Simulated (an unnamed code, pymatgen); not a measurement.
# An unknown phase: cell and symmetry from its lines

Radiation: Mo Kα1 X-rays, λ = 0.7093 Å. One phase. It contains V, Sc and N.

Simulated with pymatgen: kinematic powder X-ray diffraction, neutral independent atoms without anomalous dispersion, Lorentz-polarisation factor of an unpolarised beam without monochromator; no thermal factor. Listed are lines of intensity 0.1 or more between 2° and 60°.

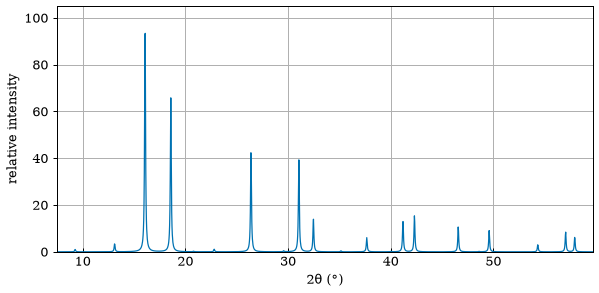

2θ in degrees (relative intensity): 9.259 (1.0), 13.108 (3.5), 16.072 (100), 18.579 (66), 20.794 (0.2), 22.805 (1.1), 26.392 (43), 29.574 (0.4), 31.053 (39), 32.471 (14), 35.154 (0.4), 37.669 (6.1), 40.049 (0.2), 41.195 (14), 42.316 (15), 46.581 (11), 48.603 (0.2), 49.591 (9.1), 54.331 (3.1), 57.042 (8.5), 57.928 (6.3)

Find the lattice, the cell and the symmetry.

Take 1/d² = (2 sin θ/λ)² for each line. The values are whole multiples N of one number, 0.051790 Å⁻², so the metric is cubic with N = h² + k² + l².

```
2θ (°)  1/d² (Å⁻²)   N       hkl  a = d√N (Å)
 9.259     0.05179   1       100       4.3940
13.108     0.10358   2       110       4.3942
16.072     0.15538   3       111       4.3941
18.579     0.20717   4       200       4.3940
20.794     0.25894   5       210       4.3943
22.805     0.31075   6       211       4.3941
26.392     0.41433   8       220       4.3941
29.574     0.51791  10       310       4.3941
31.053     0.56970  11       311       4.3941
32.471     0.62149  12       222       4.3942
35.154     0.72507  14       321       4.3942
37.669     0.82863  16       400       4.3942
40.049     0.93223  18  411, 330       4.3941
41.195     0.98400  19       331       4.3942
42.316     1.03579  20       420       4.3942
46.581     1.24296  24       422       4.3942
48.603     1.34654  26  431, 510       4.3942
49.591     1.39835  27  511, 333       4.3941
54.331     1.65730  32       440       4.3942
57.042     1.81264  35       531       4.3942
57.928     1.86448  36  442, 600       4.3941
```

Cell: a = 4.3942 Å; volume 84.8 Å³.

In the true structure no condition holds for general hkl: the lattice is primitive. The space group sets no further condition on zones or rows. Absences alone leave P23, Pm-3, P432, P-43m and Pm-3m; intensities must choose among them.

The lines alone don't give the cell's content. In the model, 1 formula unit of Sc3VN fills the cell, 17.0 Å³ a site, density 3.91 g/cm³.

The pattern was computed from this structure, Sc3VN, Pm-3m (no. 221):

```csv
site,atom,x,y,z
1a,V,0,0,0
3c,Sc,1/2,1/2,0
1b,N,1/2,1/2,1/2
```

A made-up structure: cell and coordinates come from a PBEsol relaxation of a made-up starting structure.

What the underlying runs cost (Sc3VN), all on 4 threads of Arm Neoverse V1, shared host:

| program | run | level | atoms | k-mesh | cutoff | wall time |
| --- | --- | --- | --- | --- | --- | --- |
| pymatgen | X-ray powder pattern | – | – | – | – | 1.7 s |
| unnamed code | cell relaxation | PBEsol, spin-polarised | 5 | 6×6×6 | 420 eV | 10 s |

[Logs are printed without paths, hosts, clocks, repeated set-up lines and the standing remarks that a program may print on its own settings, such as how far it seeks lower states.]

[A formula made up here can match a known compound.]
